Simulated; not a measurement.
# WS2: geometry relaxation (part 1 of 2)

System: WS2 (slab, 6 atoms in the cell).
Method: DFT, PBE, dispersion d3bj, plane waves, PAW, PAW set soft_1, no spin polarisation.

The input holds or restrains some coordinates. Forces given for the steps count only the free coordinates.

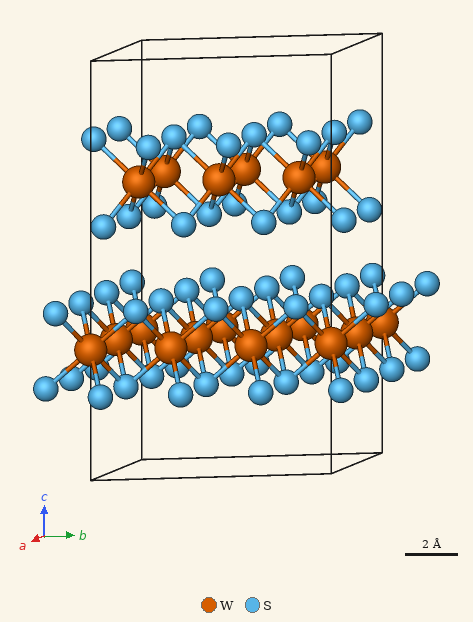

The structure as given in the input (ball-and-stick view of the 2 × 3 repeat of the cell, with the vacuum cut short, seen slightly off an axis; bonded neighbours outside the cell are drawn too). An atom can appear more than once, as a periodic image. Near neighbours in the periodic cell (some may lie outside the picture): W has 6 S at 2.42 to 2.43 Å; S has 3 W at 2.42 to 2.43 Å.

## Input
```yaml
crystal:
  lattice:
    - [3.1686761007, 0.0, 0.0]
    - [-1.5843380504, 2.7441539995, 0.0]
    - [0.0, 0.0, 23.8714680789]
  atoms:
    - { symbol: W, position: [0.0, 0.0, 0.2552923267] }
    - { symbol: S, position: [0.3333333333, 0.6666666667, 0.3218477842] }
    - { symbol: S, position: [0.6666666667, 0.3333333333, 0.1885095623] }
    - { symbol: W, position: [1.1666666667, 1.3333333333, 0.5147786634] }
    - { symbol: S, position: [0.8333333333, 0.6666666667, 0.5815613106] }
    - { symbol: S, position: [0.5, 1.0, 0.4482236539] }
basis:
  precision: f64
kpoints:
  mp_grid: { grid: [12, 12, 1], shift: [0.5, 0.5, 0.0] }
hamiltonian:
  xc: pbe
  pseudopotentials: { kind: paw, paw: { folder: soft_1 } }
  dispersion: d3bj
scf:
  occupations: { method: gaussian, width: 0.1 }
  eigensolver: { kind: davidson }
output:
  forces: true
  eigenvalues: true
relax:
  adjacent_minimum: "off"
  f_tol: 0.003
  max_steps: 20
  constraints: [{ site: 2 }, { sites: [0, 1, 3, 4, 5], fix: xy }]
efield:
  axis: 3
  dipole_correction: true
  ramp_width: 0.04
```

Run on 1 thread of AMD EPYC (Zen 5), 16 GiB of memory available, shared host.

Command:
```bash
dft run input.yaml --threads 1 --pin off --max-ram 3072MiB --backend cpu --events-out ev --progress --plain --runs-dir out
```

## Output
```
Warning: crystal.symmetry: narrowed to the stabiliser of the k-point mesh — unitary ops 2 → 1; excluded 1 operation that carries a point of the 12×12×1 mesh (shift [0.5, 0.5, 0]) off the mesh (the run samples exactly the mesh kpoints.mp_grid names, as under crystal.symmetry.detect: false, and its converged state has the mesh's symmetry, not the crystal's; ε∞, the Born charges and the force constants of a linear response (`dielectric:` by the response, `phonons.method: dfpt`) are averaged over those of the crystal's operations that the state keeps within a tolerance, where `mesh_tensors`, `unaveraged_element` or `gamma_mean_max_change_ev_ang2` stands beside them; a row that `dielectric.field_direction` solves alone is averaged likewise, with nothing beside; a Γ-centred mesh of equal divisions is mapped onto itself by every operation and keeps the whole group, as does a half-shifted one under kpoints.further_shifts: images)
Engine: dft, x86_64-unknown-linux-gnu
Pseudopotentials: kind: paw
Pseudopotential: W, paw, valence charge 14, recommended cutoff 420 eV (normal), [file]
Pseudopotential: S, paw, valence charge 6, recommended cutoff 420 eV (normal), [file]
Functional definition: PBE
  parameter kappa = 0.804
  parameter beta = 0.06672455060314922
  exchange = pbe_x(kappa = kappa, mu = beta*pi^2/3)
  correlation = pbe_c(beta = beta)
Crystal: 6 atoms, lattice volume = 207.570 Å³
Basis set: ecut = 420 eV, 4027 PW (Γ), exchange–correlation on 48×48×320 points (8 copies of the dense FFT grid, shifted against one another)
Bands: 32, of which v1, the nominal top of the filled ones, is band 26 counted from 1 (25 counted from 0)
Symmetry: 1 space group operations
k-points: 72 of 144 (time reversal used)
Non-local potential: W, projectors of the file, l = 0: 3, l = 1: 2, l = 2: 2, l = 3: 1
Non-local potential: S, projectors of the file, l = 0: 2, l = 1: 2, l = 2: 1
PAW form: soft (Blöchl's): semilocal exchange-correlation on the pseudo side does not see the compensation charge
PAW one-centre angular grid: W, 590 points (default); XC on 64 Gauss nodes
PAW one-centre angular grid: S, 110 points (default); XC on 64 Gauss nodes
Initial density: superposition of atomic densities (neutral atoms: chi_scale 0, normalization atom)
Initial wavefunctions: pseudopotential atomic-orbital guess
Functional: x = pbe(κ = 0.804, μ = 0.2195149727645171), c = pbe(β = 0.06672455060314922)
iter 1 solved again at ethr=5.32e-3 eV; its pass at ethr=1.00e-1 eV (dr2=2.77e0 eV) is discarded
SCF iter   1: F=—  HF=-24386.199210 eV  |F-HF|=—  |Δ(HF+E_count)|=         —  Δρ=3.33e-2  dr2=2.77e0  ethr=5.32e-3  p=-0.000 e·Å  D=-2.26e-7 V/Å  ΔV_dip=0.00 eV  dr2_dipole=1.28e-5  V_vac-E_F(+/−)=5.90/5.90 eV  ⟨swp⟩=3.0  Hψ=11531  notcnv=0
efield: sawtooth ramp at fractional position 0.8650 (placed from the atoms, in the widest stretch of the axis that holds none; the zero of the levels goes with the place), width 0.0400; the density the first Hamiltonian is built on has a dipole p = -0.000 e·Å; the dipole correction subtracts the counter field D = -2.26e-7 V/Å, which shifts the + side's vacuum level by +0.00 eV against the − side's; the planar-averaged density in the ramp window peaks in size at 4.1e-7 e/Å³
preconditioner: auto → LDOS  [metal: Δε(μ)=0.016 eV  Ē_g=8.355 eV  σ=0.100 eV  W_gap=0.09  n_scr=16 (ndim 8)  ℏωp=15.5 eV  f_vac=0.464  D(μ)=1.87/eV (n_scr^D=8)  β→1.0]
SCF iter   2: F=—  HF=-24385.690888 eV  |F-HF|=—  |Δ(HF+E_count)|=   5.08e-1  Δρ=1.78e-2  dr2=9.12e-1  ethr=5.32e-3  p=-0.001 e·Å  D=-5.86e-4 V/Å  ΔV_dip=0.01 eV  dr2_dipole=1.25e-5  V_vac-E_F(+/−)=4.37/4.36 eV  ⟨swp⟩=3.3  Hψ=6587  notcnv=0
iter 3 solved again at ethr=8.81e-5 eV; its pass at ethr=1.75e-3 eV (dr2=4.58e-2 eV) is discarded
SCF iter   3: F=—  HF=-24385.394306 eV  |F-HF|=—  |Δ(HF+E_count)|=   2.97e-1  Δρ=3.42e-3  dr2=4.54e-2  ethr=8.81e-5  p=0.001 e·Å  D=8.08e-4 V/Å  ΔV_dip=-0.02 eV  dr2_dipole=1.07e-5  V_vac-E_F(+/−)=5.06/5.07 eV  ⟨swp⟩=3.0  Hψ=10842  notcnv=0
SCF iter   4: F=—  HF=-24385.380446 eV  |F-HF|=—  |Δ(HF+E_count)|=   1.39e-2  Δρ=9.01e-4  dr2=3.25e-3  ethr=8.73e-5  p=-0.000 e·Å  D=-3.79e-4 V/Å  ΔV_dip=0.01 eV  dr2_dipole=6.34e-8  V_vac-E_F(+/−)=4.92/4.91 eV  ⟨swp⟩=3.0  Hψ=5268  notcnv=0  defer=2
SCF iter   5: F=—  HF=-24385.380078 eV  |F-HF|=—  |Δ(HF+E_count)|=   3.67e-4  Δρ=1.64e-4  dr2=3.98e-5  ethr=6.26e-6  p=0.000 e·Å  D=4.22e-5 V/Å  ΔV_dip=-0.00 eV  dr2_dipole=1.22e-8  V_vac-E_F(+/−)=4.91/4.91 eV  ⟨swp⟩=3.0  Hψ=4747  notcnv=0  defer=1
SCF iter   6: F=—  HF=-24385.380144 eV  |F-HF|=—  |Δ(HF+E_count)|=   6.61e-5  Δρ=5.33e-5  dr2=6.05e-6  ethr=7.66e-8  p=-0.000 e·Å  D=-6.49e-5 V/Å  ΔV_dip=0.00 eV  dr2_dipole=3.43e-12  V_vac-E_F(+/−)=4.91/4.91 eV  ⟨swp⟩=4.3  Hψ=6632  notcnv=0
SCF iter   7: F=—  HF=-24385.380144 eV  |F-HF|=—  |Δ(HF+E_count)|=   7.15e-8  Δρ=1.32e-5  dr2=4.43e-7  ethr=1.16e-8  p=-0.000 e·Å  D=-6.97e-5 V/Å  ΔV_dip=0.00 eV  dr2_dipole=3.78e-12  V_vac-E_F(+/−)=4.91/4.91 eV  ⟨swp⟩=3.0  Hψ=5425  notcnv=0
SCF iter   8: F=-24385.380145 eV  HF=-24385.380145 eV  |F-HF|=5.17e-10  |Δ(HF+E_count)|=   1.09e-7  Δρ=2.30e-6  dr2=1.41e-8  ethr=8.51e-10  p=-0.000 e·Å  D=-7.51e-5 V/Å  ΔV_dip=0.00 eV  dr2_dipole=4.95e-10  V_vac-E_F(+/−)=4.91/4.91 eV  ⟨swp⟩=3.3  Hψ=5456  notcnv=0
SCF 1 converged in 8 iterations: F = -24385.380145 eV  dr2 = 1.41e-8
  Residual-converged pass: ⟨swp⟩=4.0  Hψ=6699  notcnv=0  max |occ|·‖R‖ = 9.7e-6 eV (tolerance 1.0e-5 eV)  dr2=1.58e-8  dr2_onsite=2.26e-10  max |Δocc| = 7.2e-8
  greatest PAW one-centre occupation: 0.999 electrons in one spin orbital (limit 2), on the W atom at site 3 (counted from 0), in its partial waves of l = 0
relax step   1: F+E_penalty+E_count = -24385.38014460 eV  Δ(F+E_penalty+E_count) = +0.000e0 eV  max|allowed force component| = 1.120e-1 eV/Å  Δτ_max = 0.0000 Å  (8 SCF iters, dr2 threshold 2.25e-7 eV, accepted)
Initial density: handed on by an earlier stage of this run
Initial wavefunctions: those handed on with the density
iter 1 solved again at ethr=1.66e-4 eV; its pass at ethr=1.00e-1 eV (dr2=8.61e-2 eV) is discarded
SCF iter   1: F=—  HF=-24385.410185 eV  |F-HF|=—  |Δ(HF+E_count)|=         —  Δρ=8.76e-3  dr2=1.36e-1  ethr=1.66e-4  p=-0.000 e·Å  D=-7.56e-5 V/Å  ΔV_dip=0.00 eV  dr2_dipole=3.66e-3  V_vac-E_F(+/−)=4.90/4.90 eV  ⟨swp⟩=4.3  Hψ=11368  notcnv=0  defer=8
efield: sawtooth ramp at fractional position 0.8650 (handed on by an earlier solve), width 0.0400; the density the first Hamiltonian is built on has a dipole p = -0.000 e·Å; the dipole correction subtracts the counter field D = -7.56e-5 V/Å, which shifts the + side's vacuum level by +0.00 eV against the − side's; the planar-averaged density in the ramp window peaks in size at 8.8e-7 e/Å³
eigensolver tolerance schedule calibrated: the retry pair's looser diagonalisation under-reported the residual by θ = 0.37 (0.13/decade); ethr = c·dr2/N_el runs at the constant in force after the calibration composes with the one it found (an armed cap, an earlier calibration), c = 5.7e-2
preconditioner: auto → LDOS  [metal: Δε(μ)=0.023 eV  Ē_g=8.008 eV  σ=0.100 eV  W_gap=0.13  n_scr=16 (ndim 8)  ℏωp=15.5 eV  f_vac=0.462  D(μ)=1.91/eV (n_scr^D=8)  β→1.0]
SCF iter   2: F=—  HF=-24385.393150 eV  |F-HF|=—  |Δ(HF+E_count)|=   1.70e-2  Δρ=2.91e-3  dr2=2.96e-2  ethr=1.49e-4  p=-0.002 e·Å  D=-1.85e-3 V/Å  ΔV_dip=0.04 eV  dr2_dipole=1.14e-4  V_vac-E_F(+/−)=4.93/4.89 eV  ⟨swp⟩=3.2  Hψ=6087  notcnv=0
SCF iter   3: F=—  HF=-24385.384094 eV  |F-HF|=—  |Δ(HF+E_count)|=   9.06e-3  Δρ=1.10e-3  dr2=4.40e-3  ethr=3.24e-5  p=0.001 e·Å  D=7.17e-4 V/Å  ΔV_dip=-0.02 eV  dr2_dipole=2.01e-6  V_vac-E_F(+/−)=4.88/4.90 eV  ⟨swp⟩=3.1  Hψ=6126  notcnv=0
iter 4 solved again at ethr=1.62e-7 eV; its pass at ethr=4.81e-6 eV (dr2=1.48e-4 eV) is discarded
SCF iter   4: F=—  HF=-24385.382564 eV  |F-HF|=—  |Δ(HF+E_count)|=   1.53e-3  Δρ=1.98e-4  dr2=1.51e-4  ethr=1.62e-7  p=-0.000 e·Å  D=-3.14e-4 V/Å  ΔV_dip=0.01 eV  dr2_dipole=7.95e-6  V_vac-E_F(+/−)=4.90/4.90 eV  ⟨swp⟩=3.0  Hψ=9966  notcnv=0
SCF iter   5: F=—  HF=-24385.382567 eV  |F-HF|=—  |Δ(HF+E_count)|=   2.62e-6  Δρ=3.54e-5  dr2=2.88e-6  ethr=1.62e-7  p=-0.000 e·Å  D=-8.04e-5 V/Å  ΔV_dip=0.00 eV  dr2_dipole=9.63e-8  V_vac-E_F(+/−)=4.90/4.90 eV  ⟨swp⟩=3.0  Hψ=5442  notcnv=0
SCF iter   6: F=-24385.382568 eV  HF=-24385.382569 eV  |F-HF|=1.31e-7  |Δ(HF+E_count)|=   1.56e-6  Δρ=8.56e-6  dr2=3.14e-7  ethr=3.15e-9  p=-0.000 e·Å  D=-1.04e-4 V/Å  ΔV_dip=0.00 eV  dr2_dipole=4.91e-9  V_vac-E_F(+/−)=4.90/4.90 eV  ⟨swp⟩=4.1  Hψ=5926  notcnv=0
SCF 2 converged in 6 iterations: F = -24385.382568 eV  dr2 = 3.14e-7
  Residual-converged pass: ⟨swp⟩=4.0  Hψ=6239  notcnv=0  max |occ|·‖R‖ = 1.8e-5 eV (tolerance 1.9e-5 eV)  dr2=3.18e-7  dr2_onsite=1.78e-9  max |Δocc| = 4.6e-9
  greatest PAW one-centre occupation: 0.999 electrons in one spin orbital (limit 2), on the W atom at site 0 (counted from 0), in its partial waves of l = 0
relax step   2: F+E_penalty+E_count = -24385.38256846 eV  Δ(F+E_penalty+E_count) = -2.424e-3 eV  max|allowed force component| = 1.146e-1 eV/Å  Δτ_max = 0.1715 Å  (6 SCF iters, dr2 threshold 7.85e-7 eV, accepted)
SCF iter   1: F=—  HF=-24385.387778 eV  |F-HF|=—  |Δ(HF+E_count)|=         —  Δρ=3.33e-3  dr2=1.80e-2  ethr=3.84e-4  p=-0.000 e·Å  D=-1.05e-4 V/Å  ΔV_dip=0.00 eV  dr2_dipole=6.64e-4  V_vac-E_F(+/−)=4.90/4.90 eV  ⟨swp⟩=3.8  Hψ=6282  notcnv=0
efield: sawtooth ramp at fractional position 0.8650 (handed on by an earlier solve), width 0.0400; the density the first Hamiltonian is built on has a dipole p = -0.000 e·Å; the dipole correction subtracts the counter field D = -1.05e-4 V/Å, which shifts the + side's vacuum level by +0.00 eV against the − side's; the planar-averaged density in the ramp window peaks in size at 1.5e-6 e/Å³
preconditioner: auto → LDOS  [metal: Δε(μ)=0.041 eV  Ē_g=7.995 eV  σ=0.100 eV  W_gap=0.22  n_scr=16 (ndim 8)  ℏωp=15.5 eV  f_vac=0.467  D(μ)=1.92/eV (n_scr^D=8)  β→1.0]
SCF iter   2: F=—  HF=-24385.385669 eV  |F-HF|=—  |Δ(HF+E_count)|=   2.11e-3  Δρ=1.07e-3  dr2=4.95e-3  ethr=3.46e-5  p=0.000 e·Å  D=2.97e-4 V/Å  ΔV_dip=-0.01 eV  dr2_dipole=1.37e-4  V_vac-E_F(+/−)=4.90/4.91 eV  ⟨swp⟩=3.0  Hψ=5533  notcnv=0
SCF iter   3: F=—  HF=-24385.384428 eV  |F-HF|=—  |Δ(HF+E_count)|=   1.24e-3  Δρ=4.11e-4  dr2=5.71e-4  ethr=9.53e-6  p=-0.001 e·Å  D=-4.47e-4 V/Å  ΔV_dip=0.01 eV  dr2_dipole=2.92e-6  V_vac-E_F(+/−)=4.91/4.90 eV  ⟨swp⟩=3.0  Hψ=5489  notcnv=0
iter 4 solved again at ethr=4.28e-8 eV; its pass at ethr=1.10e-6 eV (dr2=2.23e-5 eV) is discarded
SCF iter   4: F=—  HF=-24385.384175 eV  |F-HF|=—  |Δ(HF+E_count)|=   2.54e-4  Δρ=7.25e-5  dr2=2.34e-5  ethr=4.28e-8  p=0.000 e·Å  D=6.71e-5 V/Å  ΔV_dip=-0.00 eV  dr2_dipole=1.43e-6  V_vac-E_F(+/−)=4.90/4.90 eV  ⟨swp⟩=2.7  Hψ=9757  notcnv=0
SCF iter   5: F=-24385.384171 eV  HF=-24385.384171 eV  |F-HF|=1.90e-7  |Δ(HF+E_count)|=   3.86e-6  Δρ=1.31e-5  dr2=5.44e-7  ethr=4.28e-8  p=-0.000 e·Å  D=-4.19e-5 V/Å  ΔV_dip=0.00 eV  dr2_dipole=4.14e-8  V_vac-E_F(+/−)=4.90/4.90 eV  ⟨swp⟩=3.0  Hψ=4688  notcnv=0
SCF 3 converged in 5 iterations: F = -24385.384171 eV  dr2 = 5.44e-7
  Residual-converged pass: ⟨swp⟩=5.0  Hψ=7635  notcnv=0  max |occ|·‖R‖ = 1.7e-5 eV (tolerance 1.9e-5 eV)  dr2=4.45e-7  dr2_onsite=9.60e-9  max |Δocc| = 4.3e-8
relax step   3: F+E_penalty+E_count = -24385.38417061 eV  Δ(F+E_penalty+E_count) = -1.602e-3 eV  max|allowed force component| = 5.810e-3 eV/Å  Δτ_max = 0.0664 Å  (5 SCF iters, dr2 threshold 8.20e-7 eV, accepted)
SCF iter   1: F=—  HF=-24385.384267 eV  |F-HF|=—  |Δ(HF+E_count)|=         —  Δρ=3.06e-4  dr2=1.55e-4  ethr=2.95e-6  p=-0.000 e·Å  D=-4.19e-5 V/Å  ΔV_dip=0.00 eV  dr2_dipole=7.24e-6  V_vac-E_F(+/−)=4.90/4.90 eV  ⟨swp⟩=3.9  Hψ=5667  notcnv=0
efield: sawtooth ramp at fractional position 0.8650 (handed on by an earlier solve), width 0.0400; the density the first Hamiltonian is built on has a dipole p = -0.000 e·Å; the dipole correction subtracts the counter field D = -4.19e-5 V/Å, which shifts the + side's vacuum level by +0.00 eV against the − side's; the planar-averaged density in the ramp window peaks in size at 1.4e-6 e/Å³
preconditioner: auto → LDOS  [metal: Δε(μ)=0.041 eV  Ē_g=7.992 eV  σ=0.100 eV  W_gap=0.23  n_scr=16 (ndim 8)  ℏωp=15.5 eV  f_vac=0.466  D(μ)=1.91/eV (n_scr^D=8)  β→1.0]
SCF iter   2: F=—  HF=-24385.384247 eV  |F-HF|=—  |Δ(HF+E_count)|=   1.98e-5  Δρ=9.51e-5  dr2=3.87e-5  ethr=2.99e-7  p=-0.000 e·Å  D=-3.49e-5 V/Å  ΔV_dip=0.00 eV  dr2_dipole=1.47e-6  V_vac-E_F(+/−)=4.90/4.90 eV  ⟨swp⟩=3.0  Hψ=5435  notcnv=0
SCF iter   3: F=—  HF=-24385.384190 eV  |F-HF|=—  |Δ(HF+E_count)|=   5.78e-5  Δρ=3.80e-5  dr2=4.92e-6  ethr=7.45e-8  p=-0.000 e·Å  D=-1.43e-5 V/Å  ΔV_dip=0.00 eV  dr2_dipole=9.91e-9  V_vac-E_F(+/−)=4.90/4.90 eV  ⟨swp⟩=3.0  Hψ=5476  notcnv=0
iter 4 solved again at ethr=4.19e-10 eV; its pass at ethr=9.45e-9 eV (dr2=2.18e-7 eV) is discarded
SCF iter   4: F=—  HF=-24385.384188 eV  |F-HF|=—  |Δ(HF+E_count)|=   1.49e-6  Δρ=7.15e-6  dr2=2.26e-7  ethr=4.19e-10  p=-0.000 e·Å  D=-4.95e-5 V/Å  ΔV_dip=0.00 eV  dr2_dipole=1.72e-8  V_vac-E_F(+/−)=4.90/4.90 eV  ⟨swp⟩=2.3  Hψ=9706  notcnv=0
SCF iter   5: F=-24385.384188 eV  HF=-24385.384188 eV  |F-HF|=2.37e-9  |Δ(HF+E_count)|=   1.94e-8  Δρ=1.19e-6  dr2=5.07e-9  ethr=4.19e-10  p=-0.000 e·Å  D=-3.66e-5 V/Å  ΔV_dip=0.00 eV  dr2_dipole=4.56e-10  V_vac-E_F(+/−)=4.90/4.90 eV  ⟨swp⟩=3.0  Hψ=4745  notcnv=0
SCF 4 converged in 5 iterations: F = -24385.384188 eV  dr2 = 5.07e-9
  Residual-converged pass: ⟨swp⟩=5.0  Hψ=7545  notcnv=0  max |occ|·‖R‖ = 2.0e-6 eV (tolerance 2.0e-6 eV)  dr2=4.70e-9  dr2_onsite=7.86e-11  max |Δocc| = 3.4e-9
relax step   4: F+E_penalty+E_count = -24385.38418812 eV  Δ(F+E_penalty+E_count) = -1.751e-5 eV  max|allowed force component| = 4.464e-3 eV/Å  Δτ_max = 0.0060 Å  (5 SCF iters, accepted)
```

Run time: the run behind this (6 atoms in its input) took 89 s (wall time) on one thread of AMD EPYC 9R45 (Zen 5). The machine was shared, and the program was a development build.
